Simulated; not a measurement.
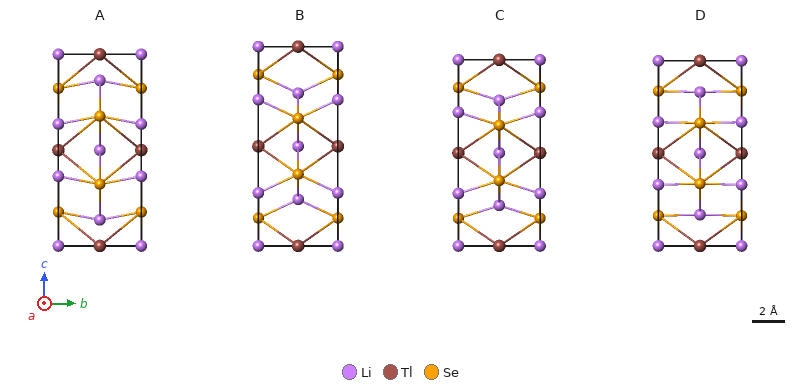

4 geometries from one relaxation of crystalline Li3TlSe2 (built on the Ca3SiBr2-71 type type), in shuffled order. The picture is a ball-and-stick view of the conventional cell (2 times the calculation's cell), seen along the a axis. Lengths and directions refer to the drawn axes.

Computed with DFT, PBEsol, plane waves, PAW. Set-up: plane-wave cutoff 420 eV; k-point mesh 6 × 6 × 6; occupations fermi dirac; smearing width 0.03 eV; no spin polarisation; cell and atoms relaxed; force threshold 0.01 eV/Å; at most 120 steps.

Put them in the order of the run, from the start to the converged end.

A, D, C, B. They are steps 0, 2, 5, 10, at +436 meV per atom, +185 meV per atom, +16.7 meV per atom relative to the last. The largest moves relative to the cell, 1.22 Å, are those of Li atoms. Largest moves by element: Li 1.22 Å, Se 0.47 Å. Tl stays in place. The volume changes by +0.4 %, with a 3.858 → 3.885 Å (+0.7 %), b 5.193 → 4.981 Å (−4.1 %), c 12.011 → 12.493 Å (+4.0 %). Some distances before and after: Li–Tl 2.531 → 3.507 Å, Li–Se 2.955 → 2.502 Å, Se–Tl 3.873 → 3.611 Å, Li–Se 2.874 → 2.615 Å. Bond angles that change, for instance: Li–Se–Li 158.5° → 129.7°, Se–Li–Se 158.5° → 129.7°, Li–Se–Li 82.1° → 106.5°. The space group stays Immm (No. 71). After 9 accepted moves (10 points after the start) the energy has fallen by 436 meV per atom. The largest force component goes from 1.9 to 0.0031 eV/Å. Pressure: −0.70 GPa at the start and −0.01 GPa at the end. At 1 point the geometry stayed and the basis and grid were re-selected for the new cell (energy shift of less than 0.05 meV per atom at most each time).

The PBEsol relaxation behind this (6 atoms in its input) took 36 s of wall time on 2 threads of AMD EPYC 7R13 (Zen 3), with a peak memory of 0.64 GiB. Command: `dft run input.yaml --threads 2 --pin off --max-ram 29491MiB --backend cpu --events-out ev --progress --plain --runs-dir out`. The host was shared, so the time is rough. The program was a development build.
